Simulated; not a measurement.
# Dielectric response of CaO (110) films, part 2 of 7

How well do thin rocksalt CaO (110) films screen a perpendicular field?

Plane-wave DFT, PBE, built-in PAW (the session's first sound run).

So far. Step 2 (Relaxing the film, 10 atoms, units 5): The gap is 2.01 eV, with the valence edge 3.52 eV and the conduction edge 1.51 eV under the upper vacuum level.

**3. The relaxed film, single point, 10 atoms, units 5**

The film was relaxed beforehand; a single point on the relaxed positions gives its levels and potential.

File input.yaml:

```yaml
crystal:
  lattice:
    - [3.40118362, 0.0, 0.0]
    - [0.0, 4.81, 0.0]
    - [0.0, 0.0, 24.802367235]
  atoms:
    - { symbol: Ca, position: [0.5, 0.5, 0.3664714467] }
    - { symbol: O, position: [0.5, 0.0, 0.3673303843] }
    - { symbol: Ca, position: [0.0, 0.0, 0.4285392016] }
    - { symbol: O, position: [0.0, 0.5, 0.4282478793] }
    - { symbol: Ca, position: [0.5, 0.5, 0.5000000006] }
    - { symbol: O, position: [0.5, 0.0, 0.4999999991] }
    - { symbol: Ca, position: [0.0, 0.0, 0.5714607986] }
    - { symbol: O, position: [0.0, 0.5, 0.5717521205] }
    - { symbol: Ca, position: [0.5, 0.5, 0.6335285535] }
    - { symbol: O, position: [0.5, 0.0, 0.6326696159] }
kpoints:
  mp_grid: { grid: [8, 6, 1] }
hamiltonian:
  xc: pbe
scf:
  occupations: { method: fixed }
  convergence: { dr2_threshold: 1.0e-09 }
efield:
  axis: 3
  dipole_correction: true
  ramp_position: 0.97
  ramp_width: 0.06
output:
  eigenvalues: true
  write_potential: true
  write_density: true
  volumetric_format: npy
```

On the command line:

```
$ dft run input.yaml --threads 4 --pin off --max-ram 16384MiB --backend cpu --events-out ev --progress --plain --runs-dir out
```

Numbers of over 12 decimals in the logs are rounded to 6 here.

The program printed:

```text
[...]
Crystal: 10 atoms, lattice volume = 405.759 Å³
Basis set: ecut = 420 eV, 7901 PW (Γ)
Bands: 50, of which v1, the nominal top of the filled ones, is band 40 counted from 1 (39 counted from 0)
Symmetry: 4 space group operations
k-points: 20 of 48
[...]
SCF iter   1: F=—  HF=-11935.524355 eV  |F-HF|=—  |Δ(HF+E_count)|=         —  Δρ=1.26e-3  dr2=1.67e-2  ethr=1.77e-3  p=0.000 e·Å  D=4.29e-9 V/Å  ΔV_dip=-0.00 eV  dr2_dipole=1.22e-10  V_vac-E_F(+/−)=3.84/3.84 eV  ⟨swp⟩=6.7  Hψ=4427  notcnv=0  defer=154
[...]
SCF iter  10: F=-11935.528795 eV  HF=-11935.528795 eV  |F-HF|=1.38e-10  |Δ(HF+E_count)|=  3.82e-10  Δρ=1.63e-7  dr2=8.18e-11  ethr=1.25e-12  p=-0.000 e·Å  D=-2.64e-8 V/Å  ΔV_dip=0.00 eV  dr2_dipole=2.93e-14  V_vac-E_F(+/−)=3.52/3.52 eV  ⟨swp⟩=21.2  Hψ=5988  notcnv=0
SCF 1 converged in 10 iterations: F = -11935.528795 eV  dr2 = 8.18e-11
[...]
SCF converged after 10 iterations
Free energy (F): -11935.528795 eV
[...]
Internal energy: -11935.528795 eV  (E = F + TS)
E sigma→0 (E₀):  -11935.528795 eV
Fermi energy:    0.572752 eV
Dipole field:    D = 0.000000 V/Å  (p = 0.000000 e·Å, saw-weighted, corrected)
Work function:   Φ+ = 3.5207 eV   Φ− = 3.5207 eV
[...]
--- Band table (eV; the first three rows and the last of 20) ---
  k-point 0: bands = [... 36 lower, 0.0440, 0.1598, 0.3614, 0.5728, 2.5784, 2.7520, 3.6298, 4.1198, ... 6 higher]
  k-point 1: bands = [... 36 lower, -0.3156, 0.1499, 0.3265, 0.5338, 2.7381, 2.8753, 3.7093, 4.2946, ... 6 higher]
  k-point 2: bands = [... 36 lower, -0.4102, 0.1085, 0.2597, 0.4600, 3.0749, 3.1759, 3.8847, 4.7747, ... 6 higher]
  k-point 19: bands = [... 36 lower, -0.5039, -0.4290, -0.0311, -0.0306, 4.4449, 4.4513, 5.7742, 5.8040, ... 6 higher]
```

It took 13 s on 4 threads of Arm Neoverse V2, shared host; peak memory 0.95 GiB; 50 s of CPU time.

This step gave:

```yaml
gap_on_the_k_mesh: 2.006 eV
dipole_along_the_normal: 3.03e-7 e·Å
ionisation_energy_upper_face: 3.521 eV
electron_affinity_upper_face: 1.515 eV
```

Running mean over 1.701 Å of the planar mean; the ramp of the sawtooth is left out. Table of electron's electrostatic potential energy less the highest filled level by z:

| z (Å) | electron's electrostatic potential energy less the highest filled level (eV) |
| --- | --- |
| 4 | 3.52 |
| 6 | 3.50 |
| 8 | 1.00 |
| 10 | -5.59 |
| 12 | -4.37 |
| 14 | -4.57 |
| 16 | -3.70 |
| 18 | 3.41 |
| 20 | 3.52 |

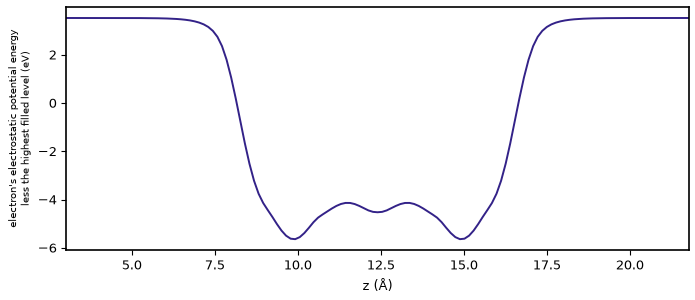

Electron's electrostatic potential energy less the highest filled level against z.

The gap is 2.01 eV, with the valence edge 3.52 eV and the conduction edge 1.52 eV under the upper vacuum level.

**4. Single point, 10 atoms, units 5, field 0.05 V/Å**

A sawtooth potential applies the field, turning back in the middle of the vacuum. With the dipole correction the typed value is the field outside the slab. The induced dipole is small, so the SCF threshold is tight.

input.yaml, as its differences from that of step 3:

```diff
@@ -22,3 +22,3 @@
   occupations: { method: fixed }
-  convergence: { dr2_threshold: 1.0e-09 }
+  convergence: { dr2_threshold: 1.0e-10 }
 efield:
@@ -28,4 +28,4 @@
   ramp_width: 0.06
+  amplitude: 0.05
 output:
-  eigenvalues: true
   write_potential: true
```

The program printed:

```text
[...]
Crystal: 10 atoms, lattice volume = 405.759 Å³
Basis set: ecut = 420 eV, 7901 PW (Γ)
Bands: 50, of which v1, the nominal top of the filled ones, is band 40 counted from 1 (39 counted from 0)
Symmetry: 4 space group operations
k-points: 20 of 48
[...]
SCF iter   1: F=—  HF=-11948.129490 eV  |F-HF|=—  |Δ(HF+E_count)|=         —  Δρ=8.88e-2  dr2=4.40e1  ethr=3.10e-3  p=0.045 e·Å  D=1.99e-2 V/Å  ΔV_dip=-0.49 eV  dr2_dipole=4.10e-4  V_vac-E_F(+/−)=13.39/12.76 eV  ⟨swp⟩=7.8  Hψ=4611  notcnv=0  defer=153
[...]
SCF iter  15: F=-11935.529641 eV  HF=-11935.529641 eV  |F-HF|=2.18e-11  |Δ(HF+E_count)|=  3.57e-10  Δρ=7.26e-8  dr2=9.83e-12  ethr=1.00e-12  p=0.034 e·Å  D=1.51e-2 V/Å  ΔV_dip=-0.37 eV  dr2_dipole=8.20e-16  V_vac-E_F(+/−)=3.88/3.12 eV  ⟨swp⟩=21.0  Hψ=5331  notcnv=0
SCF 1 converged in 15 iterations: F = -11935.529641 eV  dr2 = 9.83e-12
[...]
SCF converged after 15 iterations
[...]
Free energy (F): -11935.529641 eV
[...]
Internal energy: -11935.529641 eV  (E = F + TS)
E sigma→0 (E₀):  -11935.529641 eV
Fermi energy:    0.578632 eV
Dipole field:    D = 0.015096 V/Å  (p = 0.033851 e·Å, saw-weighted, corrected)
Work function:   not extracted (applied field tilts the vacuum); planar V_es + V_field profile in the machine report
[...]
--- Band table (eV; the first three rows and the last of 20) ---
  k-point 0: bands = [... 36 lower, 0.0602, 0.1617, 0.3551, 0.5786, 2.5380, 2.7886, 3.6262, 4.0250, ... 6 higher]
  k-point 1: bands = [... 36 lower, -0.2788, 0.1519, 0.3201, 0.5398, 2.6913, 2.9185, 3.7067, 4.1945, ... 6 higher]
  k-point 2: bands = [... 36 lower, -0.4121, 0.1105, 0.2530, 0.4662, 3.0248, 3.2231, 3.8831, 4.6438, ... 6 higher]
  k-point 19: bands = [... 36 lower, -0.5200, -0.4134, -0.0743, 0.0118, 4.3919, 4.5036, 5.7547, 5.7688, ... 6 higher]
```

The job ended after 17 s (4 threads; peak memory 0.94 GiB).

Numbers from this step:

- gap on the k-mesh: 1.959 eV
- dipole along the normal: 0.03385 e·Å

The dipole is 0.0339 e·Å, and the gap on the mesh 1.959 eV.

**5. Atoms held, 10 atoms, units 5, field -0.05 V/Å**

input.yaml, as its differences from that of step 4:

```diff
@@ -28,3 +28,3 @@
   ramp_width: 0.06
-  amplitude: 0.05
+  amplitude: -0.05
 output:
```

The program printed:

```text
[...]
Crystal: 10 atoms, lattice volume = 405.759 Å³
Basis set: ecut = 420 eV, 7901 PW (Γ)
Bands: 50, of which v1, the nominal top of the filled ones, is band 40 counted from 1 (39 counted from 0)
Symmetry: 4 space group operations
k-points: 20 of 48
[...]
k-point 0: bands = [... 36 lower, 0.0602, 0.1617, 0.3551, 0.5786, 2.5380, 2.7886, 3.6262, 4.0250, ... 6 higher]
  k-point 1: bands = [... 36 lower, -0.2788, 0.1519, 0.3201, 0.5398, 2.6913, 2.9185, 3.7067, 4.1945, ... 6 higher]
  k-point 2: bands = [... 36 lower, -0.4121, 0.1105, 0.2530, 0.4662, 3.0248, 3.2231, 3.8831, 4.6438, ... 6 higher]
  k-point 19: bands = [... 36 lower, -0.5200, -0.4134, -0.0743, 0.0118, 4.3919, 4.5036, 5.7547, 5.7688, ... 6 higher]
[key lines of the parts left out:]
SCF converged after 15 iterations
Free energy (F): -11935.529641 eV
Fermi energy:    0.578632 eV
Dipole field:    D = -0.015096 V/Å  (p = -0.033852 e·Å, saw-weighted, corrected)
```

Elapsed: 17 s, on 4 threads; peak memory 0.94 GiB.

The dipole is -0.0339 e·Å, and the gap on the mesh 1.959 eV.

**6. Response with the atoms held, 10 atoms, units 5**

This step: plane-wave DFT, PBE, built-in PAW; response to a field along the normal, atoms held.

The two fields give this film's response with the atoms held: the electronic part.

This step gave:

- equivalent conductor thickness p/(ε₀AE): 7.488 Å
- distance between the outer atoms: 6.624 Å
- thickness: 8.503 Å

Local field over the applied field, running mean. From the potentials at -0.05 and 0.05 V/Å; running mean over 1.701 Å, taken twice. Table of local field over applied field by z:

| z (Å) | local field over applied field |
| --- | --- |
| 5 | 0.989 |
| 6 | 0.946 |
| 7 | 0.798 |
| 8 | 0.502 |
| 9 | 0.240 |
| 10 | 0.192 |
| 11 | 0.251 |
| 12 | 0.270 |
| 13 | 0.270 |
| 14 | 0.240 |
| 15 | 0.186 |
| 16 | 0.276 |
| 17 | 0.566 |
| 18 | 0.840 |
| 19 | 0.960 |
| 20 | 0.992 |

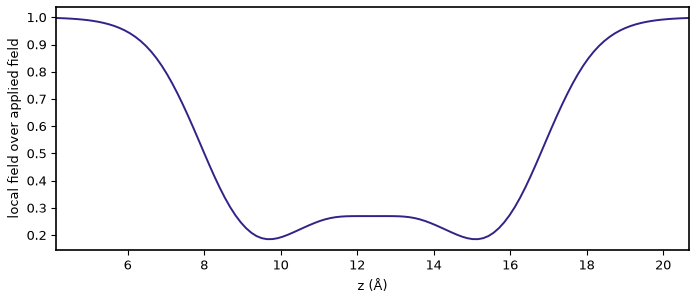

Local field over applied field, plotted against z.

The induced electron density oscillates, so the rows of the table below give means over windows of 1 Å about each position, cut where the curve ends. Its maxima inside the range that stand out by 2 % of the span (Å: e/Å³ per V/Å): 8.1: 0.00282, 9.2: 0.00119, 10.1: -3.5e-4, 10.7: -3.8e-4, 11.8: 0.00104, 12.5: 2.0e-4, 13.6: 8.5e-4, 14.3: 7.6e-4, 15.2: 7.8e-4, 16.0: -2.5e-4. Its minima: 8.8: 2.5e-4, 9.6: -7.8e-4, 10.5: -7.6e-4, 11.2: -8.5e-4, 12.3: -2.0e-4, 13.0: -0.00104, 14.1: 3.8e-4, 14.7: 3.5e-4, 15.6: -0.00119, 16.7: -0.00282.

Electrons, planar mean, per unit field. Table of induced electron density by z; means over each step:

| z (Å) | induced electron density (e/Å³ per V/Å) |
| --- | --- |
| 5 | 6.5e-5 |
| 6 | 3.1e-4 |
| 7 | 0.00118 |
| 8 | 0.00250 |
| 9 | 8.1e-4 |
| 10 | -5.7e-4 |
| 11 | -5.3e-4 |
| 12 | 4.1e-4 |
| 13 | -3.8e-4 |
| 14 | 6.2e-4 |
| 15 | 3.9e-4 |
| 16 | -0.00124 |
| 17 | -0.00237 |
| 18 | -9.3e-4 |
| 19 | -2.3e-4 |
| 20 | -4.7e-5 |

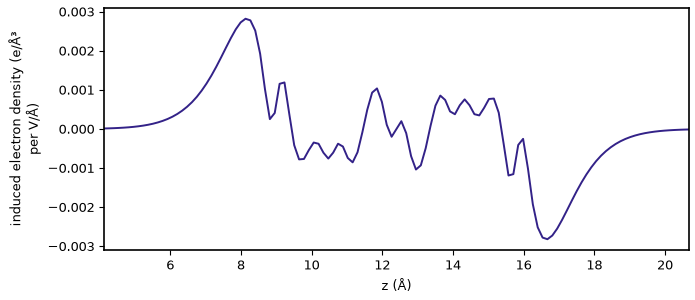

Induced electron density, plotted against z.

By hand: between -0.05 and 0.05 V/Å the dipole changes by 0.06770 e·Å, a slope of 0.6770 e·Å²/V. A perfect conductor of thickness t has p = ε₀AEt, so t = 180.95 × 0.6770 / 16.360 = 7.49 Å (e/ε₀ = 180.95 V·Å, A in Å²).

The induced dipole is that of a conductor 7.49 Å thick.

**7. Relaxing in the field, 10 atoms, field 0.05 V/Å**

This step: plane-wave DFT, PBE, built-in PAW.

Now the atoms may follow the field. A weak field makes forces of meV/Å to tens of meV/Å, so the force tolerance is set well below the usual one.

input.yaml, as its differences from that of step 5:

```diff
@@ -28,3 +28,6 @@
   ramp_width: 0.06
-  amplitude: -0.05
+  amplitude: 0.05
+relax:
+  f_tol: 0.0006
+  max_steps: 70
 output:
```

The program printed:

```text
[...]
Crystal: 10 atoms, lattice volume = 405.759 Å³
Basis set: ecut = 420 eV, 7901 PW (Γ), exchange–correlation on 48×72×360 points (8 copies of the dense FFT grid, shifted against one another)
Bands: 50, of which v1, the nominal top of the filled ones, is band 40 counted from 1 (39 counted from 0)
Symmetry: 4 space group operations
k-points: 20 of 48
[...]
SCF iter   1: F=—  HF=-11948.129723 eV  |F-HF|=—  |Δ(HF+E_count)|=         —  Δρ=8.88e-2  dr2=4.40e1  ethr=3.10e-3  p=0.045 e·Å  D=1.99e-2 V/Å  ΔV_dip=-0.49 eV  dr2_dipole=4.11e-4  V_vac-E_F(+/−)=13.39/12.76 eV  ⟨swp⟩=7.8  Hψ=4640  notcnv=0  defer=153
[...]
SCF iter  15: F=-11935.529637 eV  HF=-11935.529637 eV  |F-HF|=3.27e-11  |Δ(HF+E_count)|=  2.80e-10  Δρ=7.12e-8  dr2=9.83e-12  ethr=1.00e-12  p=0.034 e·Å  D=1.51e-2 V/Å  ΔV_dip=-0.37 eV  dr2_dipole=8.75e-15  V_vac-E_F(+/−)=3.88/3.12 eV  ⟨swp⟩=7.0  Hψ=5078  notcnv=0
SCF 1 converged in 15 iterations: F = -11935.529637 eV  dr2 = 9.83e-12
[...]
relax step   1: F+E_penalty+E_count = -11935.52963731 eV  Δ(F+E_penalty+E_count) = +0.000e0 eV  max|allowed force component| = 3.223e-2 eV/Å  Δτ_max = 0.0000 Å  (15 SCF iters, accepted)
[...]
SCF iter   9: F=-11935.529542 eV  HF=-11935.529542 eV  |F-HF|=4.55e-11  |Δ(HF+E_count)|=  4.73e-10  Δρ=1.08e-7  dr2=3.24e-11  ethr=1.00e-12  p=0.050 e·Å  D=2.22e-2 V/Å  ΔV_dip=-0.55 eV  dr2_dipole=6.59e-14  V_vac-E_F(+/−)=3.79/3.21 eV  ⟨swp⟩=7.0  Hψ=5194  notcnv=0
SCF 2 converged in 9 iterations: F = -11935.529542 eV  dr2 = 3.24e-11
[...]
relax step   2: F+E_penalty+E_count = -11935.52954152 eV  Δ(F+E_penalty+E_count) = +9.579e-5 eV  max|allowed force component| = 3.568e-2 eV/Å  Δτ_max = 0.0064 Å  (9 SCF iters, rejected (line search))
SCF iter   1: F=—  HF=-11935.529873 eV  |F-HF|=—  |Δ(HF+E_count)|=         —  Δρ=1.86e-4  dr2=2.97e-4  ethr=6.46e-6  p=0.050 e·Å  D=2.22e-2 V/Å  ΔV_dip=-0.55 eV  dr2_dipole=1.12e-4  V_vac-E_F(+/−)=3.79/3.21 eV  ⟨swp⟩=3.8  Hψ=1820  notcnv=0  defer=160
[...]
SCF iter   9: F=-11935.529849 eV  HF=-11935.529849 eV  |F-HF|=9.09e-12  |Δ(HF+E_count)|=  2.56e-10  Δρ=6.05e-8  dr2=9.11e-12  ethr=1.00e-12  p=0.042 e·Å  D=1.88e-2 V/Å  ΔV_dip=-0.47 eV  dr2_dipole=3.86e-14  V_vac-E_F(+/−)=3.84/3.17 eV  ⟨swp⟩=6.6  Hψ=4880  notcnv=0
SCF 3 converged in 9 iterations: F = -11935.529849 eV  dr2 = 9.11e-12
relax step   3: F+E_penalty+E_count = -11935.52984872 eV  Δ(F+E_penalty+E_count) = -2.114e-4 eV  max|allowed force component| = 3.320e-3 eV/Å  Δτ_max = 0.0025 Å  (9 SCF iters, accepted)
[...]
relax step   4: F+E_penalty+E_count = -11935.52976344 eV  Δ(F+E_penalty+E_count) = +8.528e-5 eV  max|allowed force component| = 2.922e-2 eV/Å  Δτ_max = 0.0026 Å  (8 SCF iters, rejected (line search))
SCF iter   1: F=—  HF=-11935.529821 eV  |F-HF|=—  |Δ(HF+E_count)|=         —  Δρ=1.03e-4  dr2=1.48e-4  ethr=1.81e-6  p=0.046 e·Å  D=2.04e-2 V/Å  ΔV_dip=-0.51 eV  dr2_dipole=3.60e-5  V_vac-E_F(+/−)=3.81/3.19 eV  ⟨swp⟩=2.0  Hψ=1653  notcnv=0  defer=158
[...]
SCF iter   8: F=-11935.529850 eV  HF=-11935.529850 eV  |F-HF|=7.28e-12  |Δ(HF+E_count)|=  6.40e-10  Δρ=1.60e-7  dr2=5.38e-11  ethr=1.00e-12  p=0.042 e·Å  D=1.89e-2 V/Å  ΔV_dip=-0.47 eV  dr2_dipole=3.16e-13  V_vac-E_F(+/−)=3.83/3.17 eV  ⟨swp⟩=7.0  Hψ=5274  notcnv=0
SCF 5 converged in 8 iterations: F = -11935.529850 eV  dr2 = 5.38e-11
relax step   5: F+E_penalty+E_count = -11935.52984994 eV  Δ(F+E_penalty+E_count) = -1.219e-6 eV  max|allowed force component| = 3.274e-4 eV/Å  Δτ_max = 0.0003 Å  (8 SCF iters, accepted)
NSCF: frozen V_eff on 20 k-points
[...]
SCF converged after 8 iterations
[...]
Free energy (F): -11935.529850 eV
[...]
Internal energy: -11935.529850 eV  (E = F + TS)
E sigma→0 (E₀):  -11935.529850 eV
Fermi energy:    0.572871 eV
Dipole field:    D = 0.018891 V/Å  (p = 0.042360 e·Å, saw-weighted, corrected)
Work function:   not extracted (applied field tilts the vacuum); planar V_es + V_field profile in the machine report
[...]
--- Forces (eV/Å), atoms counted from 1 ---
  atom   1  Ca     0.00000000     0.00000000    -0.00029912
  atom   2  O      0.00000000     0.00000000    -0.00003829
  atom   3  Ca     0.00000000     0.00000000     0.00019299
  atom   4  O      0.00000000     0.00000000     0.00030689
  atom   5  Ca     0.00000000     0.00000000    -0.00002967
  atom   6  O      0.00000000     0.00000000    -0.00021264
  atom   7  Ca     0.00000000     0.00000000     0.00006080
  atom   8  O      0.00000000     0.00000000     0.00025555
  atom   9  Ca     0.00000000     0.00000000    -0.00032642
  atom  10  O      0.00000000     0.00000000     0.00009929
  max |Σ_I F_I| component: 9.39e-6 eV/Å
--- Band table (eV; the first three rows and the last of 20) ---
  k-point 0: bands = [... 36 lower, 0.0450, 0.1599, 0.3612, 0.5729, 2.5672, 2.7651, 3.6287, 4.0536, ... 6 higher]
  k-point 1: bands = [... 36 lower, -0.3078, 0.1501, 0.3264, 0.5339, 2.7245, 2.8910, 3.7087, 4.2246, ... 6 higher]
  k-point 2: bands = [... 36 lower, -0.4103, 0.1086, 0.2595, 0.4601, 3.0611, 3.1925, 3.8847, 4.6770, ... 6 higher]
  k-point 19: bands = [... 36 lower, -0.5050, -0.4277, -0.0435, -0.0181, 4.4299, 4.4681, 5.7742, 5.7901, ... 6 higher]
--- Relaxed structure (5 steps of the walk, 3 accepted, 0 SCFs on fresh bases) ---
  F+E_penalty+E_count = -11935.52984994 eV   max|allowed force component| = 3.274e-4 eV/Å
  atoms:
    - { symbol: Ca, position: [0.5, 0.5, 0.366561] }
    - { symbol: O, position: [0.5, 0.0, 0.367229] }
    - { symbol: Ca, position: [0.0, 0.0, 0.428550] }
    - { symbol: O, position: [0.0, 0.5, 0.428253] }
    - { symbol: Ca, position: [0.5, 0.5, 0.500087] }
    - { symbol: O, position: [0.5, 0.0, 0.499901] }
    - { symbol: Ca, position: [0.0, 0.0, 0.571475] }
    - { symbol: O, position: [0.0, 0.5, 0.571762] }
    - { symbol: Ca, position: [0.5, 0.5, 0.633615] }
    - { symbol: O, position: [0.5, 0.0, 0.632566] }
```

Wall time 40 s (4 threads); peak memory 0.85 GiB; 2.6 min of CPU time.

No atom moved by 0.005 Å in the relaxation.

Numbers from this step:

| Property | Result |
| --- | --- |
| gap on the k-mesh | 1.994 eV |
| dipole along the normal | 0.04236 e·Å |

The relaxation took 5 steps and lowered the energy by 2.1e-4 eV; the largest force on the free atoms ends at 3.3e-4 eV/Å.

The dipole is 0.0424 e·Å, and the gap on the mesh 1.994 eV.

**8. Relaxing in the field, 10 atoms, field -0.05 V/Å**

The opposite sign, again from the field-free geometry; the difference of the two cancels what relaxes without a field.

input.yaml, as its differences from that of step 7:

```diff
@@ -28,3 +28,3 @@
   ramp_width: 0.06
-  amplitude: 0.05
+  amplitude: -0.05
 relax:
```

The program printed:

```text
[...]
Crystal: 10 atoms, lattice volume = 405.759 Å³
Basis set: ecut = 420 eV, 7901 PW (Γ), exchange–correlation on 48×72×360 points (8 copies of the dense FFT grid, shifted against one another)
Bands: 50, of which v1, the nominal top of the filled ones, is band 40 counted from 1 (39 counted from 0)
Symmetry: 4 space group operations
k-points: 20 of 48
[...]
- { symbol: O, position: [0.5, 0.0, 0.367434] }
    - { symbol: Ca, position: [0.0, 0.0, 0.428525] }
    - { symbol: O, position: [0.0, 0.5, 0.428238] }
    - { symbol: Ca, position: [0.5, 0.5, 0.499913] }
    - { symbol: O, position: [0.5, 0.0, 0.500099] }
    - { symbol: Ca, position: [0.0, 0.0, 0.571450] }
    - { symbol: O, position: [0.0, 0.5, 0.571747] }
    - { symbol: Ca, position: [0.5, 0.5, 0.633439] }
    - { symbol: O, position: [0.5, 0.0, 0.632771] }
[key lines of the parts left out:]
SCF converged after 8 iterations
Free energy (F): -11935.529850 eV
Fermi energy:    0.572871 eV
Dipole field:    D = -0.018891 V/Å  (p = -0.042360 e·Å, saw-weighted, corrected)
```

The job ended after 39 s (4 threads; peak memory 0.85 GiB).

No atom moved by 0.005 Å in the relaxation.

The relaxation took 5 steps and lowered the energy by 2.1e-4 eV; the largest force on the free atoms ends at 3.3e-4 eV/Å.

The dipole is -0.0424 e·Å, and the gap on the mesh 1.994 eV.

**9. Response with the atoms relaxed, 10 atoms, units 5**

This step: plane-wave DFT, PBE, built-in PAW; response to a field along the normal, atoms relaxed.

The two relaxed runs give the static response.

This step gave:

| Property | Result |
| --- | --- |
| equivalent conductor thickness p/(ε₀AE) | 9.371 Å |

Local field over the applied field, running mean. From the potentials at -0.05 and 0.05 V/Å; running mean over 1.701 Å, taken twice. Table of local field over applied field by z:

| z (Å) | local field over applied field |
| --- | --- |
| 5 | 0.990 |
| 6 | 0.953 |
| 7 | 0.802 |
| 8 | 0.352 |
| 9 | -0.0691 |
| 10 | 0.0411 |
| 11 | 0.175 |
| 12 | -0.0190 |
| 13 | 0.0130 |
| 14 | 0.172 |
| 15 | -0.0261 |
| 16 | -0.0304 |
| 17 | 0.458 |
| 18 | 0.856 |
| 19 | 0.965 |
| 20 | 0.993 |

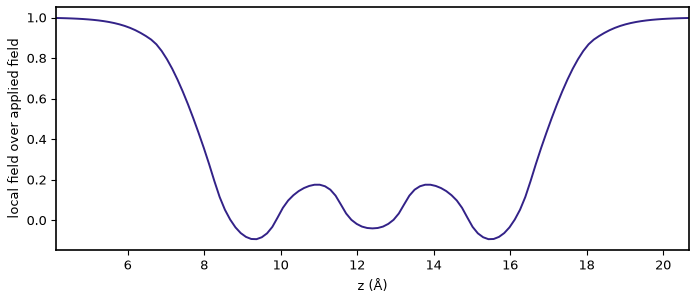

Local field over applied field, plotted against z.

The induced dipole is that of a conductor 9.37 Å thick.

[end of part 2 of 7]

[Logs are printed without paths, hosts, clocks, repeated set-up lines and the standing remarks that a program may print on its own settings, such as how far it seeks lower states.]

[Hosts, paths, dates, database ids (printed as entryN), source tags and the programs' standing remarks are cut or masked in the printed files.]

[Maps of the electrostatic potential energy from the program leave out the sawtooth potential of an applied field or a dipole correction, so their vacuum need not be flat; planar profiles and work functions include it.]
